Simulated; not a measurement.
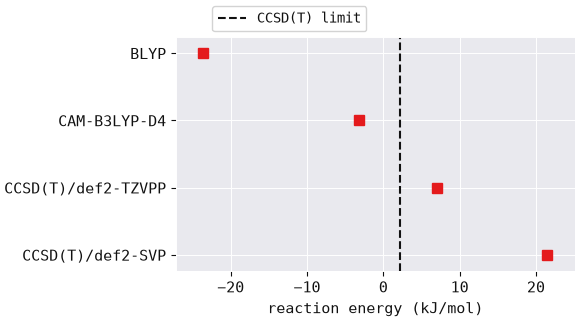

Electronic reaction energy of InSiN₂H₇ (N[SiH2][NH][InH2]) + HI (I) → SiNH₄I (N[SiH2]I) + InNH₄ ([NH2][InH2]) (SMILES in brackets) at several levels (functionals in def2-TZVPP unless a basis is named), isolated molecules at PBE0-D4 triple-zeta geometries, minima by their frequencies, no zero-point or thermal terms. The line is frozen-core CCSD(T) at the basis limit (MP2 extrapolated from triple and quadruple zeta, plus CCSD(T) less MP2 in a smaller set). No dispersion term is added to BLYP. The distance of CCSD(T)/def2-TZVPP and CCSD(T)/def2-SVP to the limit includes basis error. Core potentials past Kr. The limit lies 4.8 kJ/mol from CCSD(T)/def2-TZVPP, so the line itself is uncertain by a part of that.

Q: What do zero-point energy and temperature add?

A: Zero-point change 8.8 kJ/mol; at 298.15 K and 1 bar the CCSD(T) limit plus thermal terms gives an enthalpy of reaction of 11.1 and a free energy of 2.2 kJ/mol (harmonic PBE0-D4 modes, ideal gas).

Q: What range do the values span, the line included?

A: From −23.6 kJ/mol (BLYP) to 21.5 kJ/mol (CCSD(T)/def2-SVP).

Note: outer-core shells are correlated without core-valence functions, which makes the correlated values less sure; spin-orbit coupling is left out, and with In and I it can shift these values; one conformer of each flexible molecule.
